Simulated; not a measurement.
Geometry optimisation.

```
crystal:
  lattice:
    - [0.0, 2.717405, 2.717405]
    - [2.717405, 0.0, 2.717405]
    - [2.717405, 2.717405, 0.0]
  atoms:
    - { symbol: Ag, position: [0.0, 0.0, 0.0] }
    - { symbol: S, position: [0.25, 0.25, 0.25] }
  symmetry: { tolerance: 0.0003 }
kpoints:
  mp_grid: { grid: [6, 6, 6], shift: [0, 0, 0] }
magnetization:
  spin_polarized: false
scf:
  occupations: { method: fermi_dirac }
  mixing: { algorithm: broyden, beta: 0.9 }
hamiltonian:
  pseudopotentials: { kind: paw }
  xc: pbe
basis:
  ecutwfc: 420
  xc_grid: 4
output:
  forces: true
  stress: true
  eigenvalues: true
relax:
  max_steps: 40
  cell: {}
```

Run as:
```bash
dft run input.yaml --threads 1 --pin off --max-ram 2560MiB --backend cpu --events-out ev --progress --plain --runs-dir out
```

How does the optimisation go?

The optimisation met its thresholds at geometry 4, counting the start as the first. The energy fell by about 100 meV/atom from the first step to the last. All forces vanish by symmetry, so only the cell moves. The volume grows from 20.1 to 23.2 Å³ per atom (+16 %), as the pressure goes from 12 GPa to about 0 GPa.

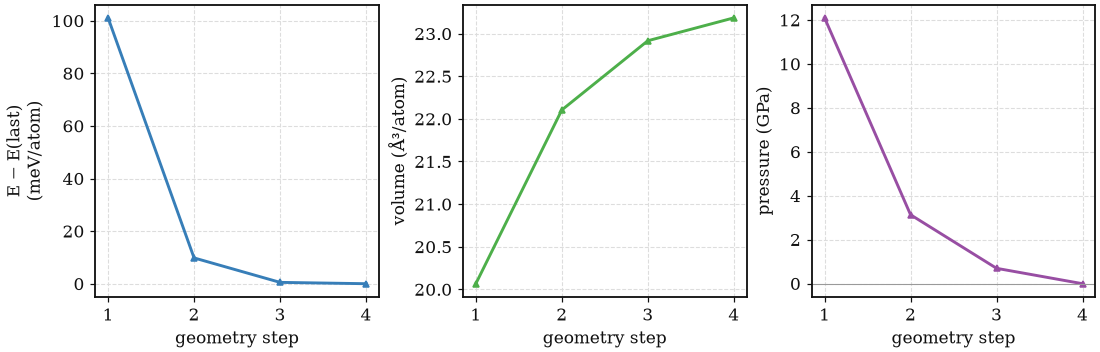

History of the run, step by step. Atoms and cell relax. A closing SCF on a freshly chosen basis isn't drawn.

Run time: the run behind this (2 atoms in its input) needed 6.6 s (wall time) on one thread (processor not recorded). The program was a development build.
